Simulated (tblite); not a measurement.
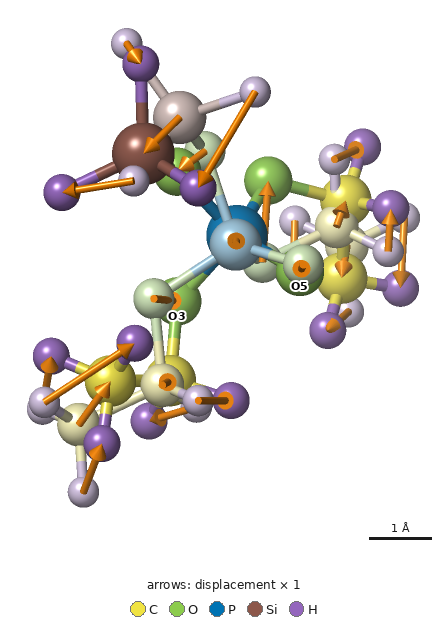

A relaxation of C4H13O4PSi. The starting structure is drawn faded, the final one solid; orange arrows show the displacements, at their true length. The two geometries are superimposed by the best rigid fit.

The picture is a ball-and-stick view, seen from a free direction.

Theory: tblite 0.8.0, GFN2-xTB geometry optimisation, gas phase. 

Describe the change and its energy.

Answer. Over 248 geometry steps the energy falls by 12.1 kcal/mol. The atom that moves furthest after the best rigid fit is an H atom (1.92 Å). By element the largest moves are H 1.92 Å, O 1.33 Å, C 0.95 Å, Si 0.91 Å, P 0.42 Å. Some distances before and after: P–Si 2.672 → 2.973 Å, O–P 1.515 → 1.462 Å, H–Si 1.494 → 1.461 Å, O–P 1.614 → 1.585 Å. Bond angles that change, for instance: P–O–Si 111.1° → 136.2°, O–Si–H 109.1° → 100.9°, H–Si–H 107.5° → 113.4°. Among other motions, groups turn about C–O by about 110°, C–O by about 100°, O–P by about 80°.

The GFN2-xTB geometry optimisation behind this (23 atoms in its input) took 2.3 s of wall time on one thread of Intel Xeon 6975P-C, with a peak memory of 0.18 GiB. The host was shared, so the time is rough.
